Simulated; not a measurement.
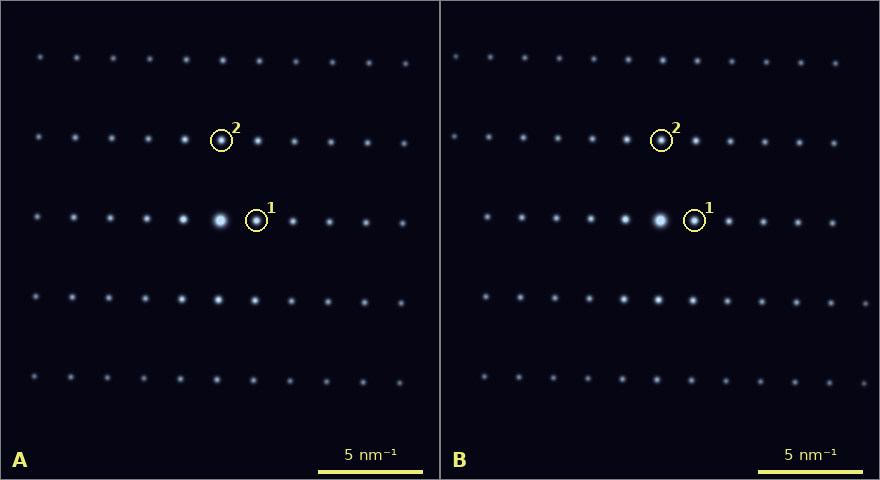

Kinematic electron diffraction patterns (200 kV, B = 0.5 Å², same scale) along [1-10] of the run's own cell, for the start and the end of one relaxation of PtF with DFT PBE, scalar-relativistic, plane waves, PAW. k mesh 10×10×6. The start is a generated model structure, and the relaxation ends in the nearest stationary point of its symmetry, not necessarily the ground state. Spot 1 is 0 0 -1 and spot 2 is 1 1 0 in both.

Start structure:

```
CELL_PARAMETERS angstrom
2.58206 -2.89456 0.00000
2.58206 2.89456 0.00000
0.00000 0.00000 5.64147
ATOMIC_POSITIONS crystal
Pt 0.79744 0.20256 0.50000
Pt 0.20256 0.79744 0.50000
F 0.50000 0.50000 0.27052
F 0.50000 0.50000 0.72948
```

> Which pattern belongs to the start structure, and which to the relaxed one?

A is the start: its cell gives d(1) = 5.641 Å, d(2) = 2.582 Å and an angle of 90.0°. B is the relaxed structure, with d(1) = 5.972 Å (+5.9 %), d(2) = 2.581 Å (-0.0 %) and 90.0°.

> Summarise the relaxation behind the change.

The volume changed by +5.7 % to 22.29 Å³ an atom; with the mean shift removed, the atoms moved by up to 0.07 Å relative to the cell; the space group stayed Cmmm (No. 65); the free energy fell by 1.2 meV an atom. Relaxed cell: a = 3.877 Å, b = 3.877 Å, c = 5.972 Å, α = 90.00°, β = 90.00°, γ = 96.51°.

The PBE cell relaxation behind this (4 atoms in its input) took 3.6 min (wall time) on one thread of Intel Xeon Platinum 8488C (Sapphire Rapids), with a peak memory of 0.55 GiB. The command was `dft run input.yaml --threads 1 --pin off --max-ram 2560MiB --backend cpu --events-out ev --progress --plain --runs-dir out`. The host was shared, and the program was a development build.
